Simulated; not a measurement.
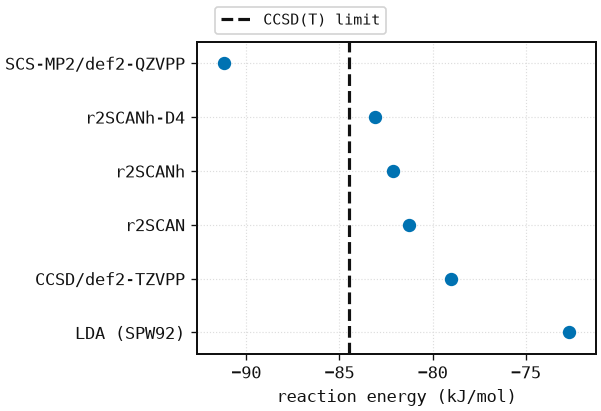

Electronic reaction energy of CH₇BSSi (B[SiH2]CS) + H₂S (S) → CH₆S₂Si (SC[SiH2]S) + BH₃ (B) (SMILES in brackets) at several levels (functionals in def2-TZVPP unless a basis is named), isolated molecules at PBE0-D4 triple-zeta geometries, minima by their frequencies, no zero-point or thermal terms. The line is frozen-core CCSD(T) at the basis limit (MP2 extrapolated from triple and quadruple zeta, plus CCSD(T) less MP2 in a smaller set). No dispersion term is added to r2SCANh and r2SCAN. The distance of SCS-MP2/def2-QZVPP and CCSD/def2-TZVPP to the limit includes basis error.

**What do zero-point energy and temperature add?**

Zero-point change 4.4 kJ/mol; at 298.15 K and 1 bar the CCSD(T) limit plus thermal terms gives an enthalpy of reaction of −81.7 and a free energy of −73.4 kJ/mol (harmonic PBE0-D4 modes, ideal gas).

**Which level comes closest to the line (CCSD(T) limit), and which misses most?**

Closest r2SCANh-D4 (−83.1 kJ/mol), against −84.5 kJ/mol; farthest LDA (SPW92) (−72.7 kJ/mol).

Note: one conformer of each flexible molecule.
